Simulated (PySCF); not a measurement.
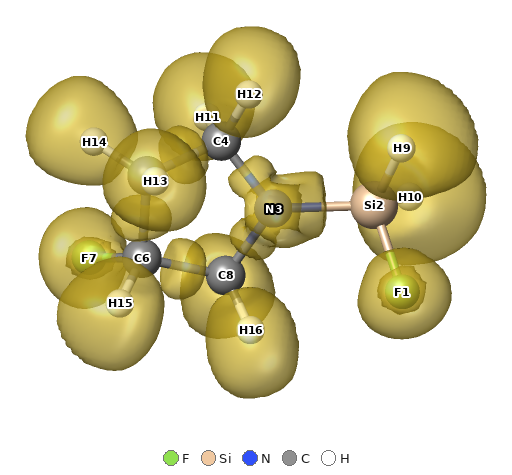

Figure. C4H9F2NSi. Isosurface of the electron localisation function at 0.75 (yellow), seen at an oblique angle. Core shells and regions of very low density are left out.

Geometry: GFN2-xTB.

Theory: wB97X-D/def2-SVPD, SCF density, gas phase (PySCF 2.14.0).

```xyz
17

F     3.0262   -0.7844    0.6102
Si    2.3030    0.5507    0.0770
N     0.6378    0.1810    0.1184
C    -0.4377    1.1431    0.1485
C    -1.5856    0.3529    0.7777
C    -1.3926   -1.0503    0.1986
F    -2.2360   -1.2376   -0.8805
C     0.0694   -1.0909   -0.2755
H     2.5439    1.6108    1.0408
H     2.9109    0.7584   -1.2353
H    -0.7156    1.4647   -0.8653
H    -0.1501    2.0195    0.7269
H    -1.4755    0.3219    1.8606
H    -2.5667    0.7481    0.5234
H    -1.6437   -1.8473    0.9040
H     0.6372   -1.9060    0.1725
H     0.0683   -1.2227   -1.3657
```

Question: Identify the bonds, lone pairs and shells in this picture.

Answer: At this value the surface marks out three regions between bonded C–C atoms (shared pairs), nine regions around hydrogen nuclei, one region on F in which the atom's valence shell and bonds are merged, one region on N in which the atom's valence shell and bonds are merged and one region wrapped around F (its lone pairs, merged into a ring or cap).

Values along some short contacts:
C–F (1.38 Å): the ELF peaks at about 0.85 between the atoms (a polar covalent bond). C–N (1.44 Å): the ELF peaks at about 0.95 between the atoms; a shared electron pair.

Cost: the TDDFT wB97X-D/def2-SVPD run behind this (17 atoms in its input) took 66 s of wall time on one thread of Arm Neoverse V1, with a peak memory of 1 GiB. The host was shared, so the time is rough.
